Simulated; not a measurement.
# SrLi3: a trial structure relaxed, part 3 of 3

Aim: relax a trial structure of SrLi3 and see where it ends.

DFT PBE, scalar-relativistic, plane waves, PAW.

### Step 5. Relaxing again on a mesh for the new cell

input.yaml

```yaml
crystal:
  lattice:
    - [3.88048725, 0.0, 0.0]
    - [0.0, 5.332512744, 0.0]
    - [0.0, 0.0, 6.2367531382]
  atoms:
    - { symbol: Li, position: [0.0, 0.0, 0.2410376014] }
    - { symbol: Li, position: [0.0, 0.0, 0.7589623986] }
    - { symbol: Li, position: [0.0, 0.5, 0.0] }
    - { symbol: Sr, position: [0.5, 0.5, 0.5] }
basis:
  ecutwfc: 420
kpoints:
  mp_grid: { grid: [12, 10, 8] }
hamiltonian:
  xc: pbe
scf:
  occupations: { method: gaussian, width: 0.1 }
output:
  forces: true
  stress: true
  eigenvalues: true
  write_density: true
  write_potential: true
  elf: true
  volumetric_format: npy
relax:
  adjacent_minimum: "off"
  f_tol: 0.01
  max_steps: 80
  cell: { stress_tol: 0.05 }
```

Command:

```sh
> dft run input.yaml --threads 1 --pin off --max-ram 2560MiB --backend cpu --events-out ev --progress --plain --runs-dir out
```

Output, shortened:

```text
Warning: RAYON_NUM_THREADS=1 ignored (pool sized by the plan → 1); use --threads N
[...]
Pseudopotentials: kind: paw
Pseudopotential: Li, paw, valence charge 3, recommended cutoff 420 eV (normal), Li.paw
Pseudopotential: Sr, paw, valence charge 10, recommended cutoff 420 eV (normal), Sr.paw
Functional definition: PBE
[...]
Crystal: 4 atoms, lattice volume = 129.056 Å³
[...]
  F+E_penalty+E_count = -4157.75236683 eV   max|allowed force component| = 1.891e-3 eV/Å   (the final SCF, on the basis selected at the relaxed cell)
  cell:  # Å, volume = 129.0556 Å³
    - [3.88048725, 0.0, 0.0]
    - [0.0, 5.332512744, 0.0]
    - [0.0, 0.0, 6.2367531382]
  atoms:
    - { symbol: Li, position: [0.0, 0.0, 0.2410376014] }
    - { symbol: Li, position: [0.0, 0.0, 0.7589623986000001] }
    - { symbol: Li, position: [0.0, 0.5, 0.0] }
    - { symbol: Sr, position: [0.5000000000000001, 0.5, 0.5] }
```

Run time: 57 s. Hardware: 1 thread of Arm Neoverse V1, shared host; peak memory 0.62 GiB.

Step by step:

| step | energy from step 1 (eV/cell) | largest force component (eV/Å) | pressure (GPa) | volume (Å³) |
| --- | --- | --- | --- | --- |
| 1 | 0.0000 | 0.0020 | 0.00 | 129.06 |
| 2 | 0.0000 | 0.0019 | 0.00 | 129.06 |

Step 1 is the start. Step 2 repeats the geometry before it on a plane-wave basis chosen anew for that cell, so its energy need not be comparable with the rows above.

|  | before | after | change |
| --- | --- | --- | --- |
| a (Å) | 3.880 | 3.880 | 0.0 % |
| b (Å) | 5.333 | 5.333 | 0.0 % |
| c (Å) | 6.237 | 6.237 | 0.0 % |
| volume (Å³/atom) | 32.26 | 32.26 | 0.0 % |
| shortest distance (Å) | 3.007 | 3.007 | 0.0 % |
| space group (0.01 Å) | Pmmm | Pmmm | same |

The run keeps the 8 symmetry operations of the start, so it could not have lowered the symmetry.

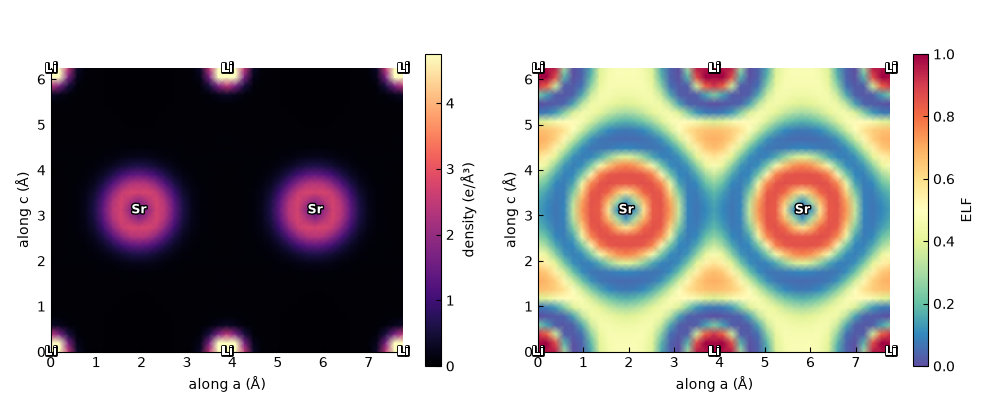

Density (left) and ELF (right) in a lattice plane of the grid's cell (edges 3.88 and 6.24 Å, at 0.500 of the third edge), which holds Li and Sr. Only atoms in the plane are labelled; the density scale stops at 4.75 e/Å³. Both are smooth fields of the valence electrons: close to the nuclei they are not physical.

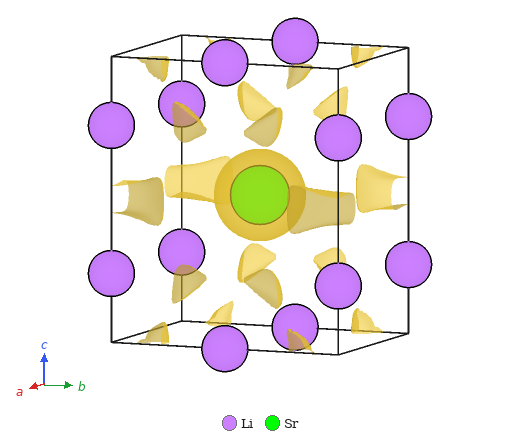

Surface of ELF = 0.73, drawn in one cell.

Maxima of ELF outside the ion cores: 0.85 on the Li–Li line, 1.6 Å from Li; 0.79 between the atoms, 1.7 Å from Li.

### Step 6. Outcome

The summary covers parts 1 to 3. Changes of volume or cell count from the first structure of part 1.

| quantity | value |
| --- | --- |
| symmetry at the end (tolerance 0.05 Å) | space group Pmmm (No. 47) |
| conventional cell | a = 3.880 Å, b = 5.333 Å, c = 6.237 Å, α = 90.00°, β = 90.00°, γ = 90.00° |
| volume | 32.26 Å³/atom |
| energy over the elements | +0.13 eV/atom |
| gap on the mesh | none (metal) |

In words: The space group Pmmm (No. 47) is kept, and the volume per atom grows by 88.2 % from the first guess. With a positive formation energy it can't be a ground state. No finished test with a distortion of lower symmetry is shown, so the end may be a saddle point.
